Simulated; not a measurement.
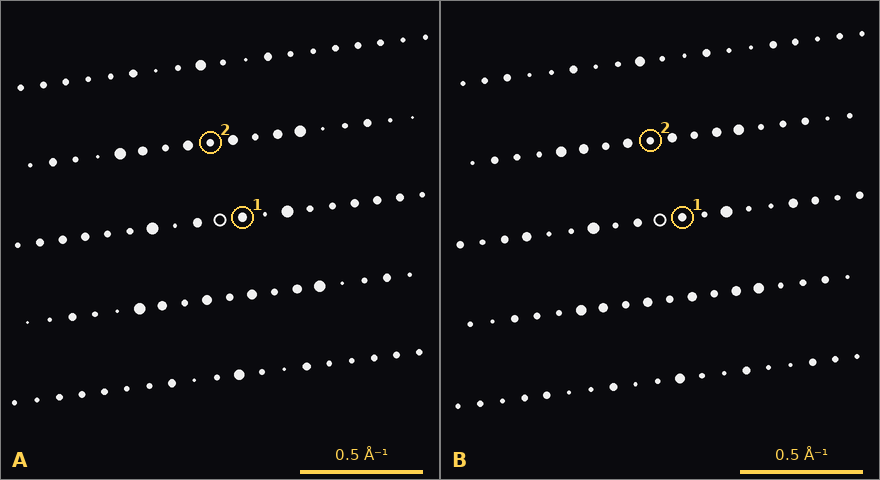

Kinematic electron diffraction patterns (300 kV, B = 0.5 Å², same scale) along [110] of the run's own cell, for the start and the end of one relaxation of CsHf4P3 with DFT, PAW plane waves, pbe. k mesh 8×8×3. The start is a generated model structure, and the relaxation ends in the nearest stationary point of its symmetry, not necessarily the ground state. Spot 1 is 0 0 -1 and spot 2 is -1 1 0 in both.

Start structure:

```yaml
crystal:
  lattice:
    - [4.28791, 0.00000, 0.00000]
    - [0.00000, 4.28791, 0.00000]
    - [0.00000, 0.00000, 10.84506]
  atoms:
    - { symbol: Cs, position: [0.00000, 0.00000, 0.50000] }
    - { symbol: P, position: [0.50000, 0.50000, 0.27771] }
    - { symbol: P, position: [0.50000, 0.50000, 0.72229] }
    - { symbol: P, position: [0.00000, 0.00000, 0.00000] }
    - { symbol: Hf, position: [0.00000, 0.50000, 0.15339] }
    - { symbol: Hf, position: [0.50000, 0.00000, 0.15339] }
    - { symbol: Hf, position: [0.00000, 0.50000, 0.84661] }
    - { symbol: Hf, position: [0.50000, 0.00000, 0.84661] }
```

> Which pattern belongs to the start structure, and which to the relaxed one?

B is the start: its cell gives d(1) = 10.845 Å, d(2) = 3.032 Å and an angle of 90.0°. A is the relaxed structure, with d(1) = 10.699 Å (-1.4 %), d(2) = 3.107 Å (+2.5 %) and 90.0°.

> Name reflections whose intensity changes strongly on relaxation.

0 0 5 goes from 1.8 to 12 % of the strongest spot; 0 0 8 goes from 4.3 to 20 % of the strongest spot; 0 0 4 goes from 3.7 to 9.4 % of the strongest spot.

> What did the relaxation do to the structure and the energy?

The volume changed by +3.6 % to 25.81 Å³ an atom; with the mean shift removed, the atoms moved by up to 0.11 Å relative to the cell; the space group stayed P4/mmm (No. 123); the free energy fell by 42 meV an atom. Relaxed cell: a = 4.393 Å, b = 4.393 Å, c = 10.699 Å, α = 90.00°, β = 90.00°, γ = 90.00°.

The run behind this (8 atoms in its input) took 83 s of wall time on 2 threads of Intel Xeon 6975P-C (Granite Rapids), with a peak memory of 0.81 GiB. Launch command: `dft run input.yaml --threads 2 --pin off --max-ram 2560MiB --backend cpu --events-out ev --progress --plain --runs-dir out`. The host was shared with other jobs. The program was a development build.
